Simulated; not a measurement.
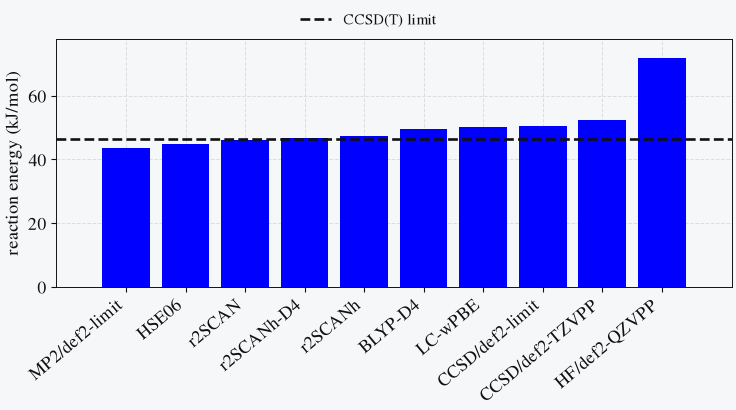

Electronic reaction energy of AlBNH₅O (B[O][AlH][NH2]) + CH₅FSSi (FC([SiH3])S) → CH₆BFSSi (BSC(F)[SiH3]) + AlNH₄O ([NH2][AlH][OH]) (SMILES in brackets) at several levels (functionals in def2-TZVPP unless a basis is named), isolated molecules at PBE0-D4 triple-zeta geometries, minima by their frequencies, no zero-point or thermal terms. The line is frozen-core CCSD(T) at the basis limit (MP2 extrapolated from triple and quadruple zeta, plus CCSD(T) less MP2 in a smaller set). No dispersion term is added to HSE06, r2SCAN, r2SCANh and LC-wPBE. The distance of CCSD/def2-TZVPP to the limit includes basis error.

**What range do the values span, the line included?**

From 43.6 kJ/mol (MP2/def2-limit) to 72.0 kJ/mol (HF/def2-QZVPP).

**Which level comes closest to the line (CCSD(T) limit), and which misses most?**

Closest r2SCANh-D4 (46.7 kJ/mol) and r2SCAN (46.0 kJ/mol), against 46.4 kJ/mol; farthest HF/def2-QZVPP (72.0 kJ/mol).

Caveats: one conformer of each flexible molecule.
